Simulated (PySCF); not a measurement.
**Run report: C₂H₃Al, geometry relaxation**

- system: C₂H₃Al (ethynylalumane)
- method: PBE0-D3(BJ)/def2-SVP geometry optimisation, gas phase (PySCF 2.14.0)

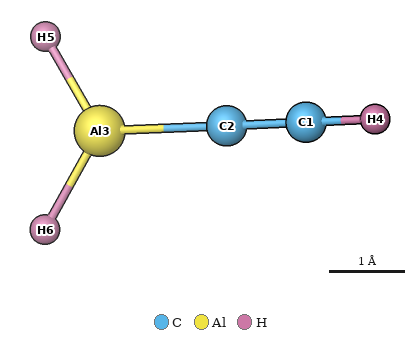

The structure as given in the input (ball-and-stick view, seen at a tilt; atoms are numbered from 1 in the order of the input). Sticks mark near contacts. Bond lengths as drawn: Al–C 1.94 Å, Al–H 1.55 Å, C–C 1.21 Å and C–H 1.06 Å.

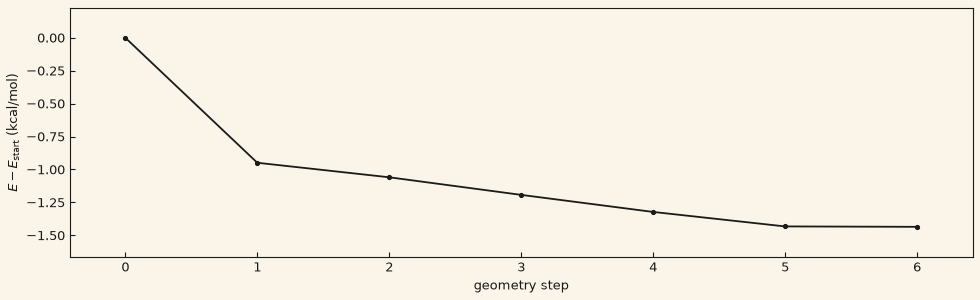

Progress of the relaxation, step by step (steps are counted from 0).

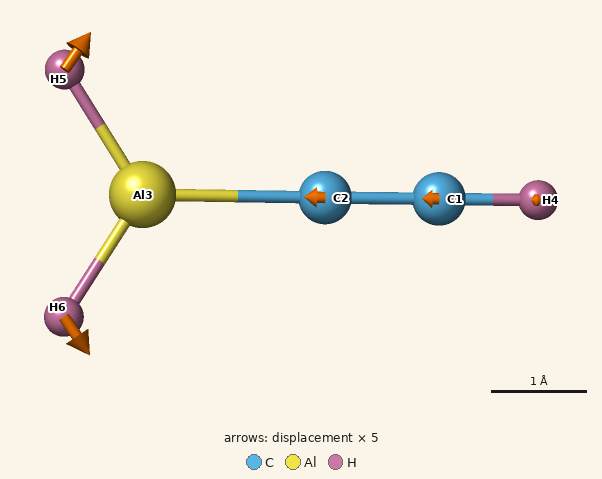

The starting structure with the displacements as orange arrows, magnified 5 times (ball-and-stick view, seen at a tilt). The two geometries are laid on each other by the best rigid fit. Over 6 geometry steps the energy falls by 1.44 kcal/mol. Largest force component: 1.3 eV/Å at the start, 0.015 eV/Å at the end. The largest moves after the best rigid fit, 0.098 Å, are those of H5 and H6. By element the largest moves are H 0.098 Å, C 0.045 Å, Al 0.014 Å. Among the contacts that change: Al3–H5 1.550 → 1.584 Å, C2–Al3 1.944 → 1.913 Å, C1–H4 1.056 → 1.076 Å, C1–C2 1.214 → 1.222 Å. Among the angles that change: H5–Al3–H6 114.9° → 122.4°, C2–Al3–H5 122.5° → 118.7°, C2–Al3–H6 122.6° → 118.9°. (Atoms are counted from 1 in the order of the input.)

The input and output of the run follow.

### The input
```
{"job": {"xc": "PBE0", "basis": "def2-SVP", "d3": "d3bj", "grid": 1, "kind": "geom"}, "charge": 0, "multiplicity": 1}
C      1.849819     0.355887     0.095798
C      0.658572     0.123950     0.115029
Al    -1.250320    -0.240609     0.139762
H      2.886390     0.557097     0.079453
H     -2.270265     0.610112    -0.659588
H     -1.867951    -1.402456     0.959407
```

The first line tells a small driver script what to run in PySCF; the rest is the geometry in Å.

Run as:
```bash
OMP_NUM_THREADS=1 python <driver script> task.json out
```

### What the program printed
```
step   0  E = -320.01229483  max force = 0.026249
step   1  E = -320.01380707  max force = 0.005245
step   2  E = -320.01398275  max force = 0.002415
step   3  E = -320.01419556  max force = 0.004642
step   4  E = -320.01440199  max force = 0.002401
step   5  E = -320.01457717  max force = 0.000547
step   6  E = -320.01458208  max force = 0.000296
optimisation converged
```

### Trajectory as extended XYZ (Å, eV, eV/Å), 7 frames, from step=0 to step=6
```
6
Properties=species:S:1:pos:R:3:forces:R:3 step=0 energy=-8707.97809
C     1.8498    0.3559    0.0958   -0.0317  -0.0083   0.0027
C     0.6586    0.1240    0.1150   -1.3498  -0.2580   0.0167
Al   -1.2503   -0.2406    0.1398    0.6792   0.1289  -0.0071
H     2.8864    0.5571    0.0795    0.8374   0.1629  -0.0125
H    -2.2703    0.6101   -0.6596   -0.1569   0.4333  -0.3587
H    -1.8679   -1.4025    0.9594    0.0218  -0.4588   0.3588
6
Properties=species:S:1:pos:R:3:forces:R:3 step=1 energy=-8708.01924
C     1.7492    0.5237    0.3327    0.1690   0.1202   0.1022
C     0.5538    0.2715    0.3245    0.0355  -0.1372  -0.1705
Al   -1.2181   -0.3535   -0.0095   -0.2697   0.0088   0.0731
H     2.8007    0.7633    0.3608   -0.0909  -0.0179   0.0028
H    -2.1538    0.4725   -1.0028    0.0971  -0.0853   0.0762
H    -1.7261   -1.6761    0.7235    0.0591   0.1114  -0.0838
6
Properties=species:S:1:pos:R:3:forces:R:3 step=2 energy=-8708.02402
C     1.7523    0.5218    0.3300   -0.0484   0.0737   0.1010
C     0.5568    0.2654    0.3172    0.0607  -0.0951  -0.1242
Al   -1.2325   -0.3395    0.0120   -0.0031  -0.0283  -0.0443
H     2.8003    0.7653    0.3636    0.0044  -0.0044  -0.0046
H    -2.1467    0.4624   -1.0044   -0.0080   0.0230   0.0397
H    -1.7245   -1.6741    0.7108   -0.0055   0.0311   0.0324
6
Properties=species:S:1:pos:R:3:forces:R:3 step=3 energy=-8708.02981
C     1.7595    0.5197    0.3280   -0.2387   0.0179   0.0806
C     0.5699    0.2376    0.2799    0.0823  -0.0929  -0.1423
Al   -1.2307   -0.3561   -0.0129    0.1742   0.1068   0.0966
H     2.7983    0.7846    0.3926    0.1001   0.0154  -0.0036
H    -2.1575    0.4683   -0.9810   -0.0775   0.0812  -0.0976
H    -1.7339   -1.6528    0.7228   -0.0404  -0.1284   0.0663
6
Properties=species:S:1:pos:R:3:forces:R:3 step=4 energy=-8708.03542
C     1.7609    0.5175    0.3253   -0.1214   0.0303   0.0683
C     0.5788    0.2142    0.2496    0.0317  -0.0780  -0.1037
Al   -1.2303   -0.3604   -0.0172    0.1234   0.0859   0.0745
H     2.7950    0.7990    0.4118    0.0545   0.0023  -0.0098
H    -2.1589    0.4809   -0.9744   -0.0584   0.0461  -0.0672
H    -1.7398   -1.6499    0.7342   -0.0299  -0.0866   0.0380
6
Properties=species:S:1:pos:R:3:forces:R:3 step=5 energy=-8708.04019
C     1.7637    0.5123    0.3226    0.0211   0.0224   0.0281
C     0.5990    0.1685    0.1877   -0.0275   0.0018  -0.0224
Al   -1.2285   -0.3583   -0.0229    0.0097  -0.0133   0.0093
H     2.7872    0.8205    0.4505    0.0017  -0.0122  -0.0143
H    -2.1735    0.4982   -0.9625    0.0055   0.0000   0.0035
H    -1.7423   -1.6399    0.7537   -0.0104   0.0013  -0.0042
6
Properties=species:S:1:pos:R:3:forces:R:3 step=6 energy=-8708.04032
C     1.7629    0.5143    0.3231   -0.0040   0.0068   0.0152
C     0.5977    0.1704    0.1900    0.0040  -0.0009  -0.0076
Al   -1.2283   -0.3606   -0.0206    0.0062   0.0002   0.0029
H     2.7878    0.8198    0.4459    0.0018  -0.0056  -0.0086
H    -2.1676    0.4997   -0.9622   -0.0046  -0.0039   0.0024
H    -1.7468   -1.6422    0.7530   -0.0035   0.0035  -0.0044
```

### Results in brief

| quantity | value |
| --- | --- |
| outcome | converged |
| total energy | −320.014582 hartree |
| dipole moment | 0.63 D |
| point group | C2v |
| hardware | 1 CPU thread, shared host |
| wall time | 5.9 s |
| peak memory | 0.29 GiB |

Hardware: one thread of Arm Neoverse V1. The machine was shared with other jobs.
